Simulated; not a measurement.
# Effective band structure of Ba2Mg4Sb3As (Sb on 75 % of the As sites, one arrangement), part 2 of 3

How much of the parent's band structure survives the second element in Ba2Mg4Sb3As (Sb on 75 % of the As sites, one arrangement)? Spin–orbit coupling is left out of the bands unless a step names it.

DFT, r2SCAN, plane-wave PAW, default files, scalar-relativistic.

So far: Set-up; Relaxation.

The structure was built from a prototype and need not be the compound's stable phase.

## (3) Unfolding onto the small cell

The supercell folds the bands of 4 small cells together. Projecting each state on the small cell's wave vectors undoes that and gives the initial-state part of what angle-resolved photoemission maps, without matrix elements.

input.yaml

```yaml
crystal:
  lattice:
    - [-2.3503729444, 4.0709653565, -8.017513995]
    - [-2.3503729444, 4.0709653565, 8.017513995]
    - [9.4014917776, 0.0, 0.0]
  atoms:
    - { symbol: Ba, position: [0.0094998614, 0.0016012929, 0.002775199] }
    - { symbol: Ba, position: [0.4964684017, 0.4910890928, -0.0031100615] }
    - { symbol: Ba, position: [0.0094998614, 0.0016012929, 0.502775199] }
    - { symbol: Ba, position: [0.4964684017, 0.4910890928, 0.4968899385] }
    - { symbol: Sb, position: [0.2002411708, 0.4701951463, 0.1676048838] }
    - { symbol: Sb, position: [0.6980262632, 0.9648930266, 0.1657247364] }
    - { symbol: Sb, position: [0.2002411708, 0.4701951463, 0.6676048838] }
    - { symbol: Sb, position: [0.6980262632, 0.9648930266, 0.6657247364] }
    - { symbol: Sb, position: [0.7997906721, 0.5321395436, 0.3329883111] }
    - { symbol: As, position: [0.3043027574, 0.0304456014, 0.3336906702] }
    - { symbol: Sb, position: [0.7997906721, 0.5321395436, 0.8329883111] }
    - { symbol: As, position: [0.3043027574, 0.0304456014, 0.8336906702] }
    - { symbol: Mg, position: [0.0317153198, 0.6598439535, 0.1728934478] }
    - { symbol: Mg, position: [0.5075449349, 0.1346974865, 0.1605624656] }
    - { symbol: Mg, position: [0.0317153198, 0.6598439535, 0.6728934478] }
    - { symbol: Mg, position: [0.5075449349, 0.1346974865, 0.6605624656] }
    - { symbol: Mg, position: [0.9760939173, 0.3533021726, 0.3323463259] }
    - { symbol: Mg, position: [0.4763167012, 0.8617926836, 0.3345240216] }
    - { symbol: Mg, position: [0.9760939173, 0.3533021726, 0.8323463259] }
    - { symbol: Mg, position: [0.4763167012, 0.8617926836, 0.8345240216] }
kpoints:
  mp_grid: { grid: [4, 4, 4] }
scf:
  occupations: { method: fermi_dirac, width: 0.05 }
  n_extra_bands: 30
hamiltonian:
  xc: r2scan
  pseudopotentials: { kind: paw }
output:
  forces: true
  stress: true
  dos:
    projected:
      site_lists:
        Ba: [0, 1, 2, 3]
        Sb: [4, 5, 6, 7, 8, 10]
        As: [9, 11]
        Mg: [12, 13, 14, 15, 16, 17, 18, 19]
    de: 0.05
    e_range: [-30, 12]
    method: { smearing: { sigma: 0.1, scheme: gaussian } }
  eigenstates:
    kpoints:
      - [0.0, 0.0, 0.0]
      - [0.0, 0.0, 0.1]
      - [0.0, 0.0, 0.2]
      - [0.0, 0.0, 0.3]
      - [0.0, 0.0, 0.4]
      - [0.0, 0.0, 0.5]
      # [... 36 more points ...]
      - [-0.2222225, -0.2222225, -0.27777833]
      - [-0.166667, -0.166667, -0.333334]
    e_range: [-9.0, 4.0]
    unfold: { supercell_matrix: [[0, 1, -1], [0, 1, 1], [2, 0, 0]] }
```

The run is started by

```sh
dft run input.yaml --threads 4 --pin off --max-ram 14336MiB --backend cpu --events-out ev --progress --plain --runs-dir out
```

Numbers of over 12 decimals in the logs are rounded to 6 here.

The program printed:

```text
[...]
Crystal: 20 atoms, lattice volume = 613.711 Å³
Basis set: ecut = 500 eV, 15541 PW (Γ), exchange–correlation on 288×288×288 points (64 copies of the dense FFT grid, shifted against one another)
Bands: 150, of which v1, the nominal top of the filled ones, is band 120 counted from 1 (119 counted from 0)
Symmetry: 2 space group operations
[...]
k-points: 36 of 64 (time reversal used)
[...]
SCF iter   1: F=—  HF=-88012.659335 eV  |F-HF|=—  |Δ(HF+E_count)|=         —  Δρ=5.09e-3  dr2=1.45e-1  dr2_τ=3.27e-2  ethr=1.77e-3  ⟨swp⟩=8.2  Hψ=24253  notcnv=0  defer=188
[...]
SCF iter   8: F=-88012.997579 eV  HF=-88012.997579 eV  |F-HF|=1.30e-8  |Δ(HF+E_count)|=   5.89e-7  Δρ=2.04e-6  dr2=3.09e-8  dr2_τ=8.60e-10  ethr=4.17e-11  ⟨swp⟩=13.8  Hψ=32873  notcnv=0
SCF 1 converged in 8 iterations: F = -88012.997579 eV  dr2 = 3.09e-8
[...]
NSCF: frozen V_eff on 44 k-points
SCF converged after 8 iterations
Free energy (F): -88012.997579 eV
[...]
Internal energy: -88012.997578 eV  (E = F + TS)
E sigma→0 (E₀):  -88012.997579 eV
Entropy (-TS):   -0.000001 eV (-0.000 meV/atom)
Fermi energy:    7.462469 eV
[...]
--- Forces (eV/Å), atoms counted from 1 ---
  atom   1  Ba    -0.00001197     0.01500754     0.01218052
  atom   2  Ba     0.00000977    -0.01637059     0.01702762
  atom   3  Ba    -0.00001197     0.01500754     0.01218052
  atom   4  Ba     0.00000977    -0.01637059     0.01702762
  atom   5  Sb    -0.00000454    -0.01802360    -0.00775780
  atom   6  Sb     0.00000097     0.01235100     0.02528792
  atom   7  Sb    -0.00000454    -0.01802360    -0.00775780
  atom   8  Sb     0.00000097     0.01235100     0.02528792
  atom   9  Sb     0.00000398     0.00426352    -0.01026931
  atom  10  As     0.00001364    -0.02076694    -0.03439172
  atom  11  Sb     0.00000398     0.00426352    -0.01026931
  atom  12  As     0.00001364    -0.02076694    -0.03439172
  atom  13  Mg     0.00000542     0.01668752     0.00544528
  atom  14  Mg    -0.00001174     0.00644351    -0.00064047
  atom  15  Mg     0.00000542     0.01668752     0.00544528
  atom  16  Mg    -0.00001174     0.00644351    -0.00064047
  atom  17  Mg    -0.00000858    -0.00497817    -0.00670451
  atom  18  Mg     0.00000238     0.00538258    -0.00018731
  atom  19  Mg    -0.00000858    -0.00497817    -0.00670451
  atom  20  Mg     0.00000238     0.00538258    -0.00018731
  max |Σ_I F_I| component: 1.96e-5 eV/Å
--- Stress (GPa, compression-positive) ---
        0.540840      -0.000024      -0.000055
       -0.000024       0.533650      -0.041846
       -0.000055      -0.041846       0.853943
  P = ⅓ Tr σ = 0.6428 GPa (6.428 kbar)
--- Band table (eV; the first three rows and the last of 36) ---
  k-point 0: bands = [... 116 lower, 6.3391, 6.7971, 6.8640, 6.9012, 8.0721, 8.3035, 8.3111, 8.5987, ... 26 higher]
  k-point 1: bands = [... 116 lower, 6.1153, 6.1305, 6.6027, 6.6714, 8.2252, 8.6263, 8.6336, 8.9549, ... 26 higher]
  k-point 2: bands = [... 116 lower, 6.1837, 6.1837, 6.2946, 6.2946, 8.6588, 8.6588, 9.1322, 9.1322, ... 26 higher]
  k-point 35: bands = [... 116 lower, 5.9935, 5.9935, 6.4122, 6.4122, 8.8205, 8.8205, 9.6279, 9.6279, ... 26 higher]
```

Elapsed: 9.4 min, on 4 threads of Arm Neoverse V2, shared host; peak memory 6.9 GiB.

This step gave:

* pressure: 0.6428 GPa
* gap on the k-mesh: 1.148 eV
* zero of energy: valence-band maximum
* share of occupied states in no projected shell: 0.0156 of the occupied states in the window

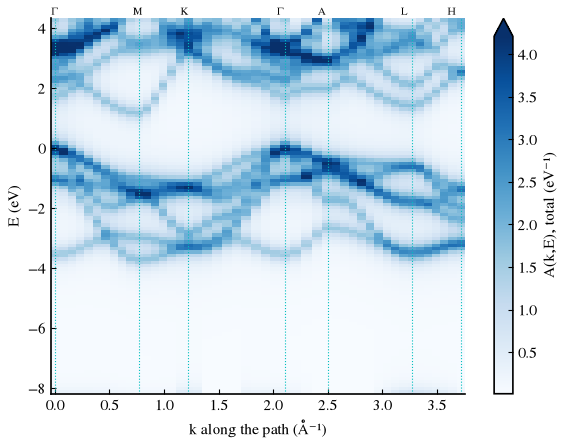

A(k,E), total over k along the path and E. Zero: valence-band maximum.

Peaks of A(k,E) at the labelled points: for each region the eleven nearest the zero at most, each over 6 % of that point's highest, and the highest may be left out; weight and spread sum the levels within three half widths or 0.3 eV, so near peaks share levels. Peaks of the spectral function:

| point | weight on | E (eV) | A (1/eV) | weight near the peak | rms spread of levels (eV) |
| --- | --- | --- | --- | --- | --- |
| Γ | total | -3.56 | 1.576 | 1.009 | 0.054 |
| Γ | total | -1.06 | 3.214 | 2.053 | 0.14 |
| Γ | total | -0.04 | 4.555 | 2.985 | 0.116 |
| Γ | total | 1.72 | 1.689 | 2.017 | 0.28 |
| Γ | total | 2.28 | 2.587 | 2.87 | 0.38 |
| Γ | total | 2.72 | 2.522 | 4.09 | 0.403 |
| Γ | total | 3.22 | 4.697 | 4.94 | 0.277 |
| Γ | total | 3.44 | 4.608 | 4.095 | 0.156 |
| M | total | -3.74 | 1.716 | 1.023 | 0.068 |
| M | total | -3 | 1.779 | 1.051 | 0.134 |
| M | total | -1.52 | 4.421 | 3.945 | 0.232 |
| M | total | -1.06 | 2.338 | 3.919 | 0.244 |
| M | total | 1.18 | 1.651 | 0.998 | 0.027 |
| M | total | 3.46 | 2.341 | 2.02 | 0.168 |
| K | total | -3.3 | 3.334 | 2.994 | 0.226 |
| K | total | -2.86 | 2.129 | 2.994 | 0.226 |
| K | total | -1.32 | 4.286 | 3.012 | 0.099 |
| K | total | 3.42 | 3.995 | 4.908 | 0.279 |
| K | total | 3.78 | 3.769 | 4.972 | 0.321 |
| A | total | -2.66 | 1.63 | 0.99 | 0.092 |
| A | total | -1.72 | 1.891 | 1.139 | 0.087 |
| A | total | -0.48 | 4.212 | 3.847 | 0.17 |
| A | total | 1.98 | 1.788 | 0.954 | 0 |
| A | total | 2.92 | 4.593 | 2.96 | 0.063 |
| A | total | 4.02 | 1.628 | 1.118 | 0.211 |
| L | total | -3.48 | 2.713 | 2.004 | 0.109 |
| L | total | -1.8 | 2.83 | 2.033 | 0.103 |
| L | total | -0.6 | 3.167 | 1.959 | 0.052 |
| L | total | 1.42 | 1.784 | 1.002 | 0.029 |
| L | total | 2.12 | 1.814 | 0.988 | 0 |
| L | total | 3.64 | 2.64 | 2.98 | 0.26 |
| H | total | -3.2 | 3.217 | 1.999 | 0.055 |
| H | total | -2.36 | 2.076 | 1.992 | 0.224 |
| H | total | -1.96 | 2.262 | 2.92 | 0.401 |
| H | total | -1.38 | 3.219 | 2.941 | 0.284 |
| H | total | 2.52 | 3.101 | 1.992 | 0.053 |
| H | total | 4.02 | 2.161 | 2.041 | 0.178 |
| H | total | 4.2 | 2.222 | 1.994 | 0.153 |

Edge weights, by row:

| state (among the solved points) | E (eV) | k1 | k2 | k3 | weight |
| --- | --- | --- | --- | --- | --- |
| valence top | 0 | 0 | 0 | 0 | 0.937 |
| valence top | 0 | 0 | 0.5 | 0.5 | 0.063 |
| conduction bottom | 1.148 | 0 | 0.5 | 0 | 0.97 |
| conduction bottom | 1.148 | 0 | 0 | 0.5 | 0.03 |

The DOS has structure finer than the step of the table below, so its rows give means over 2 eV, whole bins alone (the curve runs from -29.4 to 4.79 eV). Peaks (eV: height): total -28.2: 275, -13.3: 63.2; Sb 5p -3.2: 11.2, -1.6: 15.7, -1.1: 16.3; Sb 5s -8.4: 19.0; As 4p -3.3: 4.59, -1.6: 7.24, -1.1: 5.03; Mg 3s -10.1: 1.52, -8.7: 1.67, -3.2: 5.84, 3.4: 4.01.

* holds the states left over by the projection beside any projected weight of its own, shared among the starred shells. The DOS by E, zero at the valence-band maximum; means over each step; 7 of 13 lines; values in states/eV/cell:

| E (eV) | total | Sb 5p | Sb 5s | As 4p | Mg 3s | As 4s | Ba 6s |
| --- | --- | --- | --- | --- | --- | --- | --- |
| -28 | 34.0 | 0.0635 | 0.00285 | 0.0144 | 0.0145 | 5.2e-4 | 0.0205 |
| -26 | 0 | 0 | 0 | 0 | 0 | 0 | 0 |
| -24 | 0 | 0 | 0 | 0 | 0 | 0 | 0 |
| -22 | 0 | 0 | 0 | 0 | 0 | 0 | 0 |
| -20 | 0 | 0 | 0 | 0 | 0 | 0 | 0 |
| -18 | 0 | 0 | 0 | 0 | 0 | 0 | 0 |
| -16 | 0 | 0 | 0 | 0 | 0 | 0 | 0 |
| -14 | 12.0 | 0.170 | 0.107 | 0.0448 | 0.0441 | 0.0508 | 0.0417 |
| -12 | 0.0212 | 1.9e-4 | 2.4e-5 | 2.9e-5 | 6.8e-6 | 0 | 1.9e-5 |
| -10 | 2.66 | 0.0144 | 0.444 | 0.00943 | 0.350 | 1.61 | 0.133 |
| -8 | 5.34 | 0.0369 | 4.43 | 0.00381 | 0.424 | 0.0626 | 0.211 |
| -6 | 0 | 0 | 0 | 0 | 0 | 0 | 0 |
| -4 | 5.53 | 2.56 | 0.183 | 1.05 | 1.33 | 0.0564 | 0.202 |
| -2 | 13.2 | 8.06 | 0.148 | 3.21 | 0.554 | 0.0245 | 0.355 |
| 0 | 5.24 | 4.14 | 0.0144 | 0.664 | 0.0230 | 0.00283 | 0.0310 |
| 2 | 7.22 | 0.291 | 0.102 | 0.128 | 0.706 | 0.0590 | 0.263 |

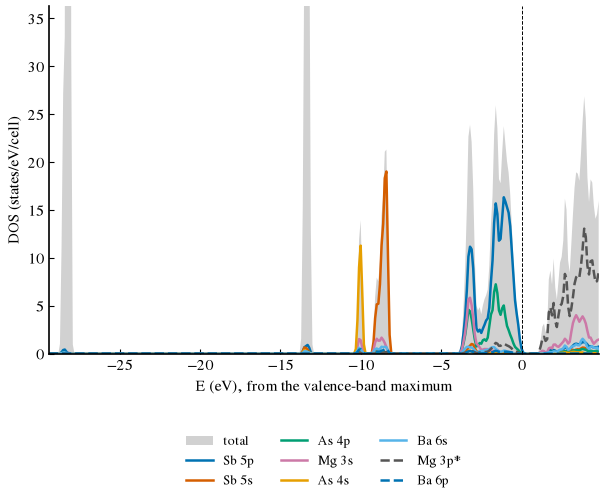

DOS, plotted against E. The peaks of deep states run off the scale.

Simulated valence spectra by photon energy, shown to 13 eV, since a deeper line would dwarf them at some energies; the 100 % can be that line's tail at the edge; this run's widths, added to any smearing of the DOS itself: Gaussian 0.35 eV, Lorentzian 0.2 eV plus 0.05 an eV of depth. The intensity by binding energy, zero at the valence-band maximum; values in % of the maximum within 13 eV:

| binding energy (eV) | 21.2 eV | 100 eV | 150 eV | 1486.7 eV | 9251.7 eV |
| --- | --- | --- | --- | --- | --- |
| 0 | 13.2 | 9.54 | 9.50 | 9.00 | 6.86 |
| 2 | 58.5 | 41.1 | 44.9 | 37.0 | 26.7 |
| 4 | 8.53 | 10.6 | 9.79 | 7.38 | 5.47 |
| 6 | 0.829 | 4.51 | 3.15 | 2.97 | 2.63 |
| 8 | 1.02 | 27.0 | 25.9 | 17.9 | 26.6 |
| 10 | 0.908 | 39.0 | 36.4 | 22.9 | 27.2 |
| 12 | - | 20.8 | 18.6 | 18.8 | 18.0 |

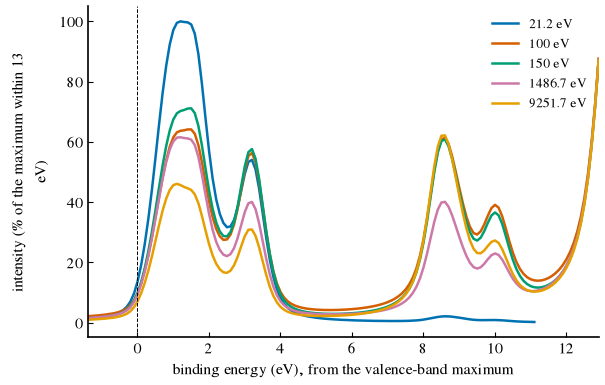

Intensity, plotted against binding energy.

Maxima picked by a test of local sharpness, so broad peaks and shoulders can be missing; peaks within 0.45 eV of a curve's cut are left out. Valence peaks, by row:

| photon energy (eV) | binding energy (eV) | height (% of the maximum within 13 eV) | main shell | its share (%) |
| --- | --- | --- | --- | --- |
| 21.2 | 3.189 | 54.35 | Sb 5p | 62.53 |
| 21.2 | 1.189 | 100 | Sb 5p | 67.02 |
| 100 | 28.19 | 1349 | Sb 4d | 97.47 |
| 100 | 13.34 | 140.7 | Ba 5p | 94.35 |
| 100 | 10.04 | 39.15 | As 4s | 68.27 |
| 100 | 8.589 | 61.64 | Sb 5s | 80.55 |
| 100 | 3.189 | 56.59 | Sb 5p | 35.39 |
| 100 | 1.489 | 64.25 | Sb 5p | 56.66 |
| 150 | 28.24 | 294.6 | Sb 4d | 86.56 |
| 150 | 13.34 | 141.8 | Ba 5p | 96.62 |
| 150 | 10.04 | 36.61 | As 4s | 72.07 |
| 150 | 8.589 | 61.09 | Sb 5s | 84.22 |
| 150 | 3.189 | 57.9 | Sb 5p | 37.45 |
| 150 | 1.489 | 71.26 | Sb 5p | 55.32 |
| 1487 | 28.19 | 699.8 | Sb 4d | 96.15 |
| 1487 | 13.34 | 141.5 | Ba 5p | 96.62 |
| 1487 | 10.04 | 23.01 | As 4s | 65.7 |
| 1487 | 8.589 | 40.3 | Sb 5s | 85.05 |
| 1487 | 3.189 | 40.31 | Sb 5p | 55.12 |
| 1487 | 1.189 | 61.59 | Sb 5p | 71.15 |
| 9252 | 28.24 | 160.5 | Sb 4d | 69.96 |
| 9252 | 13.34 | 142 | Ba 5p | 97.46 |
| 9252 | 9.989 | 27.33 | As 4s | 68.19 |
| 9252 | 8.589 | 62.54 | Sb 5s | 91.85 |
| 9252 | 3.189 | 31.19 | Sb 5p | 62 |
| 9252 | 1.089 | 46.1 | Sb 5p | 84.35 |

The intensity has structure finer than the step of the table below, so its rows give means over 2 eV, whole bins alone (the curve runs from -29.4 to 1.39 eV). Peaks (eV: height): As K-beta valence -1.6: 100.0; As K-beta valence, E along x -1.7: 99.8; As K-beta valence, E along y -1.6: 99.5; As K-beta valence, E along z -1.5: 101; As L3-N1 -10.0: 99.8.

Shapes are the site's partial DOS without matrix elements, which overweights lines from ligand s bands. Table of intensity by emission energy less the core level's binding energy, zero at the valence-band maximum; means over each step; values in % of the unpolarised maximum:

| emission energy less the core level's binding energy (eV) | As K-beta valence | As K-beta valence, E along x | As K-beta valence, E along y | As K-beta valence, E along z | As L3-N1 | Mg L2,3 |
| --- | --- | --- | --- | --- | --- | --- |
| -28 | 0.484 | 0.464 | 0.467 | 0.520 | 0.200 | 0.209 |
| -26 | 0.404 | 0.394 | 0.398 | 0.421 | 0.238 | 0.0460 |
| -24 | 0.411 | 0.407 | 0.406 | 0.420 | 0.308 | 0.0277 |
| -22 | 0.478 | 0.475 | 0.472 | 0.485 | 0.420 | 0.0296 |
| -20 | 0.591 | 0.588 | 0.584 | 0.600 | 0.612 | 0.0385 |
| -18 | 0.776 | 0.772 | 0.763 | 0.792 | 0.980 | 0.0579 |
| -16 | 1.14 | 1.13 | 1.11 | 1.18 | 1.89 | 0.114 |
| -14 | 2.02 | 1.99 | 1.95 | 2.11 | 5.48 | 0.888 |
| -12 | 2.37 | 2.31 | 2.30 | 2.49 | 16.3 | 0.722 |
| -10 | 3.13 | 2.99 | 2.95 | 3.45 | 71.2 | 8.33 |
| -8 | 5.19 | 5.23 | 5.09 | 5.24 | 17.1 | 8.55 |
| -6 | 12.0 | 12.4 | 11.9 | 11.7 | 4.04 | 0.649 |
| -4 | 43.3 | 45.1 | 42.8 | 41.9 | 4.12 | 28.0 |
| -2 | 89.9 | 90.5 | 89.8 | 89.4 | 3.22 | 15.5 |
| 0 | 49.3 | 45.9 | 50.2 | 51.9 | 1.04 | 0.877 |

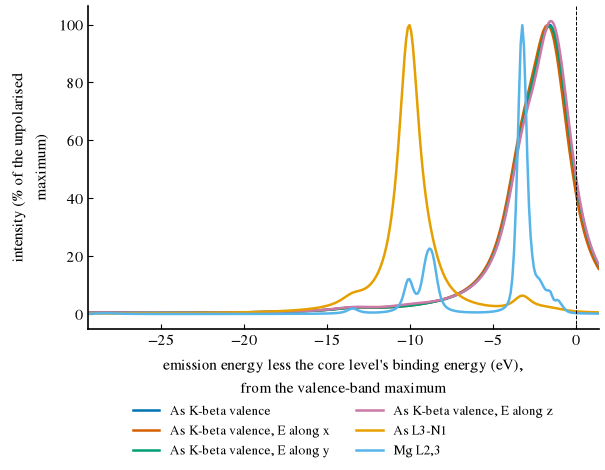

Intensity against emission energy less the core level's binding energy.

[end of part 2 of 3]

[Logs are printed without paths, hosts, clocks, repeated set-up lines and the standing remarks that a program may print on its own settings, such as how far it seeks lower states.]

[Hosts, paths, dates, database ids (printed as entryN), source tags and the programs' standing remarks are cut or masked in the printed files.]

[Maps of the electrostatic potential energy from the program leave out the sawtooth potential of an applied field or a dipole correction, so their vacuum need not be flat; work functions include it.]
